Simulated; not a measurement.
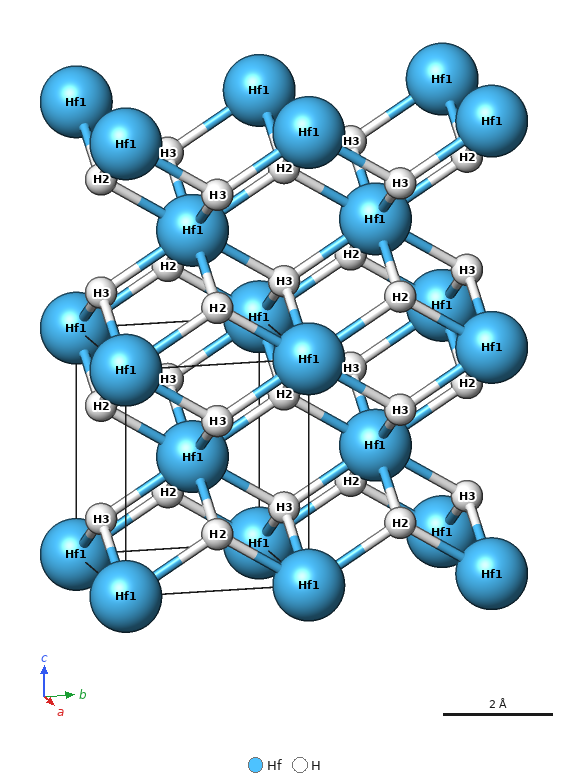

Fig. 1: The structure (ball-and-stick view of the cell 2 times as large as that of the calculation, set on its symmetry axes, repeated 1 × 2 × 2, seen slightly off an axis; atoms are numbered from 1 in the order of the input). An atom can appear more than once, as a periodic image.

**Single-point calculation, with input and output: HfH2**

- system: HfH2 (I4/mmm, 3 atoms in the cell)
- method: DFT r2SCAN, scalar-relativistic, plane waves, PAW, no spin polarisation

It belongs to a series of runs on one base structure; here: bands on a fine mesh, Fermi surface. Figures and captions count atoms from 1; the log counts them from 0 in places.

Input:
```yaml
crystal:
  lattice:
    - [-1.7516873138, 1.7516873138, 2.1490212654]
    - [1.7516873138, -1.7516873138, 2.1490212654]
    - [1.7516873138, 1.7516873138, -2.1490212654]
  atoms:
    - { symbol: Hf, position: [0.0, 0.0, 0.0] }
    - { symbol: H, position: [0.75, 0.25, 0.5] }
    - { symbol: H, position: [0.25, 0.75, 0.5] }
basis:
  ecutwfc: 500
  ecutrho_ratio: 4
kpoints:
  mp_grid: { grid: [14, 14, 14] }
hamiltonian:
  xc: r2scan
scf:
  occupations: { method: gaussian, width: 0.05 }
output:
  forces: true
  stress: true
  eigenvalues: true
  eigenstates:
    nscf_kmesh: { grid: [24, 24, 24] }
    de_dk: true
    e_range: [-2.5, 2.5]
  write_density: true
  write_potential: true
  elf: true
  volumetric_format: npy
```

Run as:
```bash
dft run input.yaml --threads 4 --pin off --max-ram 9216MiB --backend cpu --events-out ev --progress --plain --runs-dir out
```

What the program printed:
```
Engine: dft, x86_64-unknown-linux-gnu
Pseudopotentials: kind: paw
Pseudopotential: Hf, paw, valence charge 26, recommended cutoff 500 eV (meta_gga), Hf.paw
Pseudopotential: H, paw, valence charge 1, recommended cutoff 500 eV (meta_gga), H.paw
Functional definition: r2SCAN
  parameter k0 = 0.174
  parameter k1 = 0.065
  parameter a1 = 4.9479
  exchange = r2scan_x(k0 = k0, k1 = k1, a1 = a1)
  correlation = r2scan_c
Crystal: 3 atoms, lattice volume = 26.376 Å³
Basis set: ecut = 500 eV, 643 PW (Γ), exchange–correlation on 96×96×96 points (64 copies of the dense FFT grid, shifted against one another)
Bands: 18, of which v1, the nominal top of the filled ones, is band 14 counted from 1 (13 counted from 0)
Symmetry: 16 space group operations
Space group: I4/mmm (ITA 139), of the structure as read, at distance tolerance 3.0e-5 Å
k-points: 244 of 2744
Non-local potential: Hf, projectors of the file, l = 0: 3, l = 1: 2, l = 2: 2, l = 3: 3
Non-local potential: H, projectors of the file, l = 0: 2, l = 1: 1
PAW form: soft (Blöchl's): semilocal exchange-correlation on the pseudo side does not see the compensation charge
PAW frozen core: Hf, regenerated for the run's functional (the file was generated under x = pbe(κ = 0.804, μ = 0.2195149727645171), c = pbe(β = 0.06672455060314922))
PAW one-centre angular grid: Hf, 974 points (default); XC on 160 Gauss nodes
PAW one-centre angular grid: H, 302 points (default); XC on 160 Gauss nodes
Initial density: superposition of atomic densities (neutral atoms: chi_scale 0, normalization atom), corrected by the library's trained network
Initial wavefunctions: pseudopotential atomic-orbital guess
Functional: x = r2scan, c = r2scan; τ floored in thin density (d = 2e-4 eV/Å³)
SCF iter   1: F=—  HF=-15766.531621 eV  |F-HF|=—  |Δ(HF+E_count)|=         —  Δρ=6.81e-3  dr2=7.59e-3  dr2_τ=3.77e-2  ethr=1.77e-3  ⟨swp⟩=4.6  Hψ=17943  notcnv=0
preconditioner: auto → Kerker (q_TF=auto, 2.756 Å⁻¹)  [metal: Δε(μ)=0.015 eV  Ē_g=19.557 eV  σ=0.050 eV  W_gap=0.17  n_scr=12 (ndim 8)  ℏωp=36.9 eV  f_vac=0.000  D(μ)=0.52/eV (n_scr^D=0)]
SCF iter   2: F=—  HF=-15766.548269 eV  |F-HF|=—  |Δ(HF+E_count)|=   1.66e-2  Δρ=3.84e-3  dr2=2.43e-3  dr2_τ=8.14e-4  ethr=2.71e-5  ⟨swp⟩=2.0  Hψ=10750  notcnv=0  defer=3
SCF iter   3: F=—  HF=-15766.548039 eV  |F-HF|=—  |Δ(HF+E_count)|=   2.30e-4  Δρ=2.94e-3  dr2=1.38e-3  dr2_τ=9.06e-5  ethr=8.69e-6  ⟨swp⟩=2.3  Hψ=7527  notcnv=0  defer=3
SCF iter   4: F=—  HF=-15766.548511 eV  |F-HF|=—  |Δ(HF+E_count)|=   4.72e-4  Δρ=1.09e-3  dr2=1.74e-4  dr2_τ=1.10e-5  ethr=4.92e-6  ⟨swp⟩=2.0  Hψ=8223  notcnv=0  defer=3
SCF iter   5: F=—  HF=-15766.548568 eV  |F-HF|=—  |Δ(HF+E_count)|=   5.67e-5  Δρ=2.56e-4  dr2=8.86e-6  dr2_τ=5.90e-7  ethr=6.22e-7  ⟨swp⟩=2.0  Hψ=5175  notcnv=0  defer=3
SCF iter   6: F=—  HF=-15766.548569 eV  |F-HF|=—  |Δ(HF+E_count)|=   1.63e-6  Δρ=4.32e-5  dr2=3.91e-7  dr2_τ=2.79e-8  ethr=3.17e-8  ⟨swp⟩=2.0  Hψ=7652  notcnv=0  defer=3
SCF iter   7: F=—  HF=-15766.548571 eV  |F-HF|=—  |Δ(HF+E_count)|=   1.50e-6  Δρ=8.47e-6  dr2=2.33e-8  dr2_τ=5.28e-10  ethr=1.40e-9  ⟨swp⟩=2.5  Hψ=7875  notcnv=0  defer=3
SCF iter   8: F=—  HF=-15766.548571 eV  |F-HF|=—  |Δ(HF+E_count)|=   3.54e-9  Δρ=2.41e-6  dr2=8.44e-10  dr2_τ=5.29e-11  ethr=8.31e-11  ⟨swp⟩=2.0  Hψ=5125  notcnv=0  defer=3
SCF iter   9: F=—  HF=-15766.548571 eV  |F-HF|=—  |Δ(HF+E_count)|=  7.04e-10  Δρ=1.26e-6  dr2=2.79e-10  dr2_τ=6.97e-12  ethr=3.01e-12  ⟨swp⟩=2.0  Hψ=7047  notcnv=0  defer=3
SCF iter  10: F=-15766.548571 eV  HF=-15766.548571 eV  |F-HF|=1.09e-11  |Δ(HF+E_count)|=  1.44e-10  Δρ=1.25e-7  dr2=2.97e-12  dr2_τ=2.66e-13  ethr=1.00e-12  ⟨swp⟩=4.7  Hψ=23272  notcnv=0
SCF 1 converged in 10 iterations: F = -15766.548571 eV  dr2 = 2.97e-12
  greatest PAW one-centre occupation: 0.998 electrons in one spin orbital (limit 2), on the Hf atom at site 0 (counted from 0), in its partial waves of l = 3
```

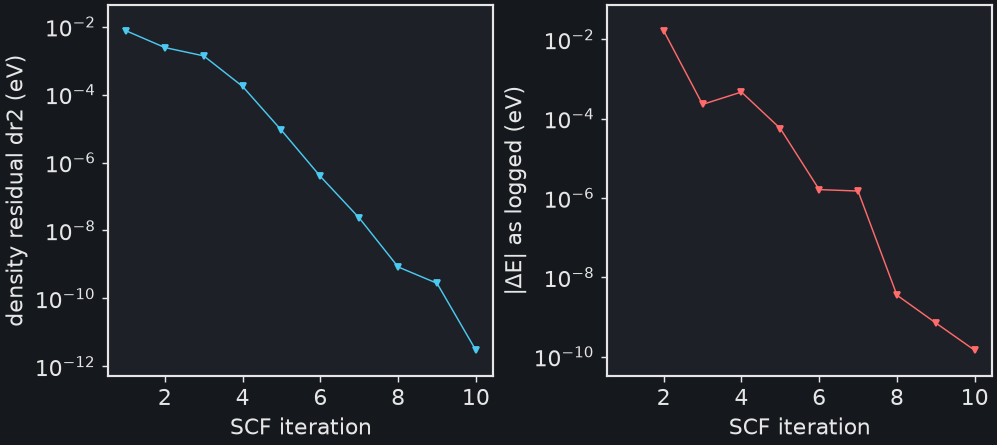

Fig. 2: Convergence of the self-consistent field: density residual dr2 and size of the energy change against the SCF iteration. The residual falls at every step.

```
NSCF: frozen V_eff on 1063 k-points
SCF converged after 10 iterations
Free energy (F): -15766.548571 eV
Harris-Foulkes:  -15766.548571 eV  (|F-HF|=1.09e-11)
Internal energy: -15766.547952 eV  (E = F + TS)
E sigma→0 (E₀):  -15766.548262 eV
Entropy (-TS):   -0.000618 eV (-0.206 meV/atom)
Fermi energy:    18.383359 eV
--- Per-component energies (eV) ---
  E_band       = -21.508060
  E_kinetic    = 452.882550
  E_local      = -5353.878907  (includes V_loc(G=0)·N_el)
  E_nonlocal   = -1246.203659
  E_hartree    = 2503.661657
  E_xc         = -302.314570
  E_vxc        = -319.970816  (∫ρ·V_xc dr)
  E_paw        = -6952.070229  (= ΣΔE_a)
  E_vpaw       = 1422.657831  (= ΣTr[D̂ρ^β])
  E_aug_tail   = -0.000975  (compensation charges beyond the density's cutoff)
  E_vtau       = 15.682568  (kinetic-family band-sum trace: ∫τ·v_τ [+ j·A + Jᵃ·Aᵃ] dr)
  E_ewald      = -4868.945340
  E_core_change = 0.321522  (= ΣΔE_core)
  E_smearing   = -0.000618  (= −TS)
  E_closure    = -0.000000  (closes the sum)
  Σ components = -15766.548571   (vs F -15766.548571, Δ=0.00e0)
--- Forces (eV/Å), atoms counted from 1 ---
  atom   1  Hf    -0.00000000     0.00000000    -0.00000000
  atom   2  H     -0.00000000     0.00000000     0.00000000
  atom   3  H     -0.00000000     0.00000000     0.00000000
  max |Σ_I F_I| component: 1.63e-19 eV/Å
--- Stress (GPa, compression-positive) ---
       -3.543913       0.000000       0.000000
        0.000000      -3.543913       0.000000
       -0.000000      -0.000000      -2.296851
  P = ⅓ Tr σ = -3.1282 GPa (-31.282 kbar)
--- Band table (eV; the first three rows and the last of 244) ---
  k-point 0: bands = ["-46.0575", "-13.8752", "-13.8752", "-13.8239", "5.4129", "5.5221", "5.5221", "5.5335", "5.5600", "5.5600", "5.5866", "6.4164", "16.7934", "17.8835", "17.8835", "19.0174", "20.1333", "21.7286"]
  k-point 1: bands = ["-46.0554", "-13.9060", "-13.8796", "-13.8347", "5.4177", "5.5205", "5.5234", "5.5340", "5.5578", "5.5585", "5.5843", "6.5966", "15.7175", "18.0402", "19.0927", "19.1501", "19.9497", "21.5779"]
  k-point 2: bands = ["-46.0495", "-13.9910", "-13.8918", "-13.8649", "5.4315", "5.5187", "5.5270", "5.5354", "5.5519", "5.5543", "5.5779", "7.1194", "14.4368", "18.5051", "19.2072", "19.3241", "20.9926", "21.5208"]
  k-point 243: bands = ["-45.9980", "-14.3685", "-14.1539", "-14.1539", "5.5042", "5.5171", "5.5231", "5.5231", "5.5440", "5.5643", "5.5643", "10.0867", "13.6443", "14.4373", "23.0282", "23.1618", "23.1618", "23.9242"]
--- Fermi surface from the table of eigenstates, both spin states counted (twice the sheets' area in a run without spin) ---
  How far the three rows differ hints at the mesh's error and does not bound it.
  reading                E - E_F (eV)   area (Å⁻²)  resistivity times mean free path along x, y, z (Ω·m²), under one mean free path over the surface
  by tetrahedra               -0.0054       14.699  2.0971e-15  2.0971e-15  2.0462e-15
  by the states' slopes  not read: the table lacks a row of a band that the level cuts (widen output.eigenstates.e_range, raise output.eigenstates.top_band)
  on every second point        0.0085       10.182  3.0041e-15  3.0041e-15  2.9993e-15
```

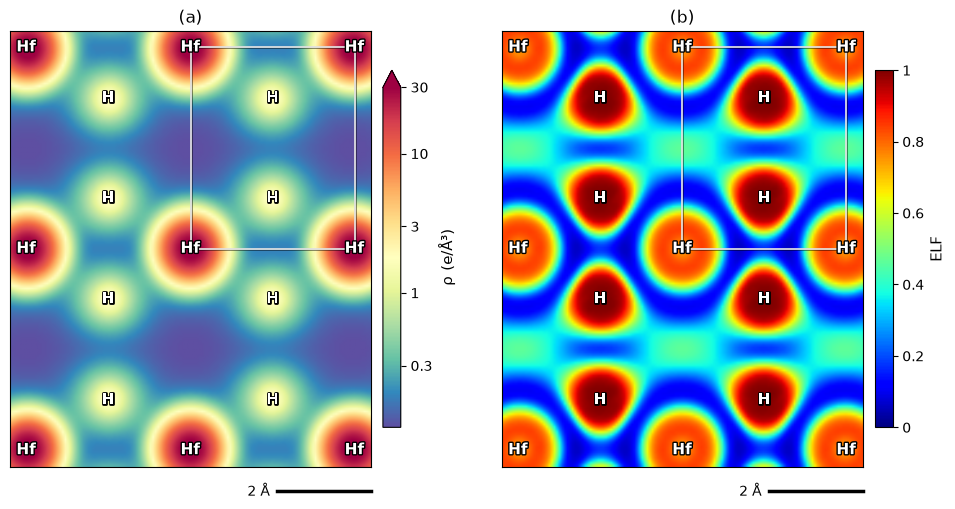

Fig. 3: (a) valence electron density; (b) ELF on the (010) plane of the conventional cell. The section cuts through Hf and H sites. Hf–H (2.05 Å): ρ at the midpoint is about 0.6 e/Å³, with its minimum of 0.34 e/Å³ about 1.3 Å from Hf; the ELF climbs to about 1 towards the hydrogen, as it does in any bond to H. Away from the nuclei the density in this plane falls to 0.11 e/Å³ at its lowest. The strong features right at Hf lie inside the PAW spheres (semicore, d or f shells) and say nothing about bonding. Core electrons are frozen (PAW), so the fields are smoothed inside the atomic spheres.

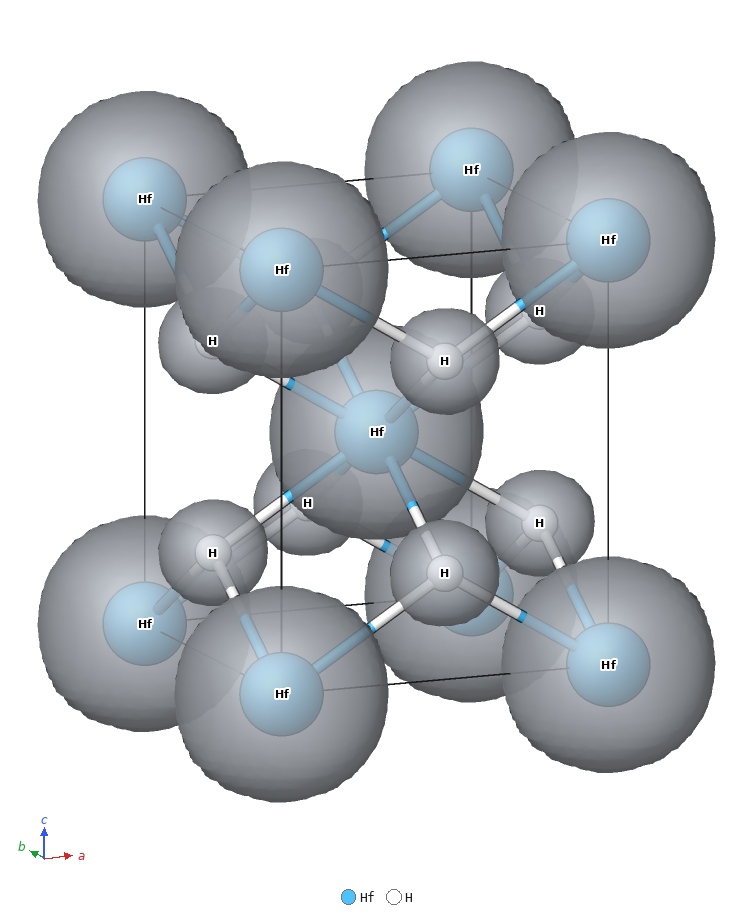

Fig. 4: Isosurface of the valence pseudo-density at 0.5 e/Å³ (grey), seen slightly off an axis. Sticks mark near contacts. The outline is the cell set on symmetry axes. At this value the density breaks into separate islands; it holds about 85 % of the electrons treated as valence (semicore included). It is pinched off along the Hf–H (2.05 Å) contacts. On the grid the lowest density along these lines, outside the cores, is 0.34 e/Å³ (Hf–H, 2.05 Å).

Results in brief:

| quantity | value |
| --- | --- |
| outcome | converged |
| space group (tolerance 0.01 Å) | I4/mmm (139) |
| electrons treated | 28 |
| free energy | −15766.5486 eV |
| Fermi energy | 18.383 eV |
| gap on the k-point mesh | none (metallic) |
| pressure | −3.13 GPa |
| largest force (length of the vector) | under 0.001 eV/Å |
| hardware | 4 threads of Intel Xeon (Granite Rapids), 16 GiB of memory available, shared host |
| wall time | 6 s (CPU time 21 s) |
| peak memory | 0.76 GiB |

Notes:

Spin–orbit coupling is left out, which matters for Hf.
